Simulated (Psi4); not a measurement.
# C4H8Cl2 (SMILES CCC(Cl)CCl) at M06-L/6-31G(d) (spherical functions)

What is the energy change on altering one bond length of C4H8Cl2 at M06-L/6-31G* (spherical functions)? 

Program for the calculation: Psi4 1.11.

2 further runs of the same task are left out: 2 set aside as unsound or not needed. Runs told in other sessions of the task aren't counted.

## Step 1: The structure to begin with

C4H8Cl2: 14 atoms, total charge 0, spin state singlet. As SMILES, `CCC(Cl)CCl`. The coordinates come from a PBE0-D4/def2-TZVP relaxation. This is one conformer, not always the lowest.

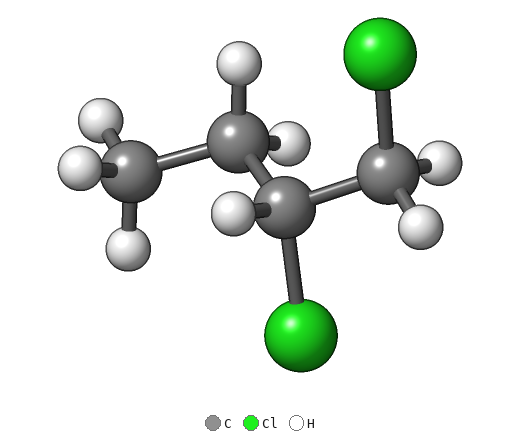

The structure, seen from a chosen angle (carbon grey, chlorine green, hydrogen white).

## Step 2: A single-point energy at M06-L/6-31G(d) (spherical functions)

calc.in

```
memory 2200 mb

molecule mol {
  0 1
  C     -1.929300     0.107450     0.342320
  C     -0.522780     0.571810     0.016290
  C      0.485400    -0.551970    -0.082940
  Cl     0.100560    -1.621490    -1.478900
  C      1.911460    -0.090770    -0.295280
  Cl     2.519050     0.775150     1.141160
  H     -2.605720     0.959520     0.429820
  H     -1.953380    -0.434840     1.291410
  H     -2.318500    -0.554400    -0.433290
  H     -0.510490     1.133660    -0.923430
  H     -0.163860     1.250510     0.796450
  H      0.435480    -1.196100     0.797050
  H      2.572600    -0.938890    -0.457600
  H      1.979500     0.590360    -1.143080
  symmetry c1
  no_reorient
  no_com
}

set reference rks
set puream true
set e_convergence 1e-09
set d_convergence 1e-08
set scf_type pk
set dft_radial_points 99
set dft_spherical_points 590

E, wfn = energy('m06-l/6-31G*', return_wfn=True)
oeprop(wfn, 'QUADRUPOLE', 'LOWDIN_CHARGES', 'MAYER_INDICES', title='M06-L')
```

Run with:

```bash
$ psi4 calc.in calc.out -n 1
```

calc.out:

```text
[...]
  Running in c1 symmetry.
[...]
  Nuclear repulsion =  361.142680908790794
[...]
  Multiplicity = 1
[...]
  Nalpha       = 33
  Nbeta        = 33
[...]
    Number of basis functions: 108
[...]
   @RKS iter   1: -1077.25356408808489   -1.51044e-01   6.99843e-03 ADIIS/DIIS
[...]
   @RKS iter  12: -1077.57421059390595   -2.88765e-11   7.99228e-09 DIIS
[...]
    Orbital Energies [Eh]
    ---------------------
    Doubly Occupied:
       1A   -101.172186     2A   -101.169116     3A    -10.137139
       4A    -10.130223     5A    -10.073159     6A    -10.054627
       7A     -9.405202     8A     -9.401940     9A     -7.115388
      10A     -7.111842    11A     -7.104180    12A     -7.103902
      13A     -7.101053    14A     -7.100861    15A     -0.863182
      16A     -0.816994    17A     -0.747056    18A     -0.687436
      19A     -0.615569    20A     -0.558546    21A     -0.461561
      22A     -0.443346    23A     -0.435716    24A     -0.410755
      25A     -0.385051    26A     -0.366212    27A     -0.343989
      28A     -0.335325    29A     -0.320836    30A     -0.291158
      31A     -0.277237    32A     -0.275696    33A     -0.273055
[...]
  @RKS Final Energy: -1077.57421059390595
   => Energetics <=
    Nuclear Repulsion Energy =            361.1426809087907941
    One-Electron Energy =               -2199.5829451907984549
    Two-Electron Energy =                 842.1419886210031791
    DFT Exchange-Correlation Energy =     -81.2759349329013503
    Empirical Dispersion Energy =           0.0000000000000000
    VV10 Nonlocal Energy =                  0.0000000000000000
    Total Energy =                      -1077.5742105939059456
[...]
 Multipole Moments:
 ------------------------------------------------------------------------------------
     Multipole            Electronic (a.u.)      Nuclear  (a.u.)        Total (a.u.)
 ------------------------------------------------------------------------------------
 L = 1.  Multiply by 2.5417464519 to convert [e a0] to [Debye]
 Dipole X            :        -78.9247222           78.6838117           -0.2409105
 Dipole Y            :         25.4185434          -25.2445490            0.1739945
 Dipole Z            :         10.4238857          -10.3971031            0.0267826
 Magnitude           :                                                    0.2983778
 L = 2.  Multiply by 1.3450342976 to convert [e a0^2] to [Debye ang]
 Quadrupole XX       :       -690.4525386          651.1864017          -39.2661369
 Quadrupole XY       :        -79.7090544           77.9214234           -1.7876310
[...]
```

Wall time 61 s (1 thread of INTEL XEON PLATINUM 8581C at 2.10GHz (Emerald Rapids), shared host); peak memory 1.1 GiB.

## Step 3: The distorted shape: energy and gradient at M06-L/6-31G(d) (spherical functions)

run.py

```python
import numpy as np
from ase.calculators.psi4 import Psi4
from ase import Atoms

mol = Atoms(['C', 'C', 'C', 'Cl', 'C', 'Cl', 'H', 'H', 'H', 'H', 'H', 'H', 'H', 'H'], positions=[
    [-1.734685, 0.438400, 0.730155],
    [-0.328165, 0.902760, 0.404125],
    [0.680015, -0.221020, 0.304895],
    [0.295175, -1.290540, -1.091065],
    [2.106075, 0.240180, 0.092555],
    [2.713665, 1.106100, 1.528995],
    [-2.411105, 1.290470, 0.817655],
    [-1.758765, -0.103890, 1.679245],
    [-2.318500, -0.554400, -0.433290],
    [-0.315875, 1.464610, -0.535595],
    [0.030755, 1.581460, 1.184285],
    [0.630095, -0.865150, 1.184885],
    [2.767215, -0.607940, -0.069765],
    [2.174115, 0.921310, -0.755245],
])
calc = Psi4(atoms=mol, method='m06-l', basis='6-31G*', memory='2200MB', num_threads=1, charge=0, multiplicity=1, label='psi4-calc', reference='rks')
calc.psi4.set_options({'puream': True, 'e_convergence': 1e-09, 'd_convergence': 1e-08, 'scf_type': 'pk', 'dft_radial_points': 99, 'dft_spherical_points': 590})
mol.calc = calc

forces = mol.get_forces()
print(f'energy: {mol.get_potential_energy():.6f} eV')
print('forces / eV A^-1')
print(np.round(forces, 5))
```

Run with:

```bash
$ python run.py
```

psi4-calc.dat:

```text
[...]
  Running in c1 symmetry.
[...]
  Nuclear repulsion =  359.520307555226964
[...]
  Multiplicity = 1
[...]
  Nalpha       = 33
  Nbeta        = 33
[...]
    Number of basis functions: 108
[...]
   @RKS iter   1: -1077.14180522596871   -1.92701e-01   7.22200e-03 DIIS/ADIIS
[...]
   @RKS iter  13: -1077.49877777848587   -4.54747e-12   9.20597e-09 DIIS
[...]
  @RKS Final Energy: -1077.49877777848587
   => Energetics <=
    Nuclear Repulsion Energy =            359.5203075552269638
    One-Electron Energy =               -2196.2593887523312333
    Two-Electron Energy =                 840.3791519646063080
    DFT Exchange-Correlation Energy =     -81.1388485459879689
    Empirical Dispersion Energy =           0.0000000000000000
    VV10 Nonlocal Energy =                  0.0000000000000000
    Total Energy =                      -1077.4987777784858736
[...]
 Multipole Moments:
 ------------------------------------------------------------------------------------
     Multipole            Electronic (a.u.)      Nuclear  (a.u.)        Total (a.u.)
 ------------------------------------------------------------------------------------
 L = 1.  Multiply by 2.5417464519 to convert [e a0] to [Debye]
 Dipole X            :          8.8392331           -8.9510248           -0.1117917
 Dipole Y            :         -2.2319860            2.5137985            0.2818125
 Dipole Z            :         -0.6914305            0.8239131            0.1324826
 Magnitude           :                                                    0.3308585
[...]
  -Total Gradient:
     Atom            X                  Y                   Z
    ------   -----------------  -----------------  -----------------
       1        0.018180679399     0.036466345155     0.048919372115
       2        0.009112331069     0.010388707290     0.008231898137
       3       -0.001131659449    -0.001608353371    -0.001379593341
       4       -0.001104259977     0.003451368783     0.005055835695
       5        0.001768788448     0.001855392264     0.000938850262
       6       -0.001370824683    -0.003026730237    -0.004514188911
       7        0.005283407424     0.002635397264     0.006392092163
       8        0.003020141294     0.007633689564     0.003275034977
       9       -0.031974796543    -0.055544977986    -0.065624966978
      10       -0.000328923894    -0.002378707879     0.001632970488
      11        0.000789779374    -0.002272555291    -0.004004448920
      12        0.000246410408     0.001863998983    -0.003081787582
[...]
```

The script printed:

```text
energy: -29320.235183 eV
forces / eV A^-1
[[-0.93489 -1.87517 -2.51554]
 [-0.46857 -0.53421 -0.4233 ]
 [ 0.05819  0.0827   0.07094]
 [ 0.05678 -0.17748 -0.25998]
 [-0.09095 -0.09541 -0.04828]
 [ 0.07049  0.15564  0.23213]
 [-0.27168 -0.13552 -0.32869]
 [-0.1553  -0.39254 -0.16841]
 [ 1.64421  2.85624  3.37457]
 [ 0.01691  0.12232 -0.08397]
 [-0.04061  0.11686  0.20592]
 [-0.01267 -0.09585  0.15847]
 [ 0.1056  -0.10494 -0.06085]
 [ 0.02715  0.07525 -0.15426]]
```

Run time: 73 s. Hardware: 1 thread of INTEL XEON PLATINUM 8581C at 2.10GHz (Emerald Rapids), shared host; peak memory 1.1 GiB.

## Step 4: Results

Level: M06-L/6-31G* (spherical functions).

| quantity | value |
| --- | --- |
| first shape: total energy | -1077.57421 Eh |
| first shape: dipole moment | 0.76 D |
| first shape: HOMO energy | -7.43 eV |
| first shape: LUMO energy | -0.51 eV |
| first shape: HOMO–LUMO gap | 6.92 eV |
| distorted shape: total energy | -1077.49878 Eh |
| distorted shape: dipole moment | 0.84 D |
| distorted shape: HOMO energy | -7.25 eV |
| distorted shape: LUMO energy | -0.59 eV |
| distorted shape: HOMO–LUMO gap | 6.67 eV |
| distorted shape: largest force on an atom | 4.717 eV/Å |
| energy change with the C1–H9 bond stretched from 1.091 to 1.637 Å | 2.053 eV |

With the C1–H9 bond stretched from 1.091 to 1.637 Å the energy rises by 2.05 eV (47 kcal/mol). The first shape isn't relaxed at this level, so the change isn't measured from a minimum.
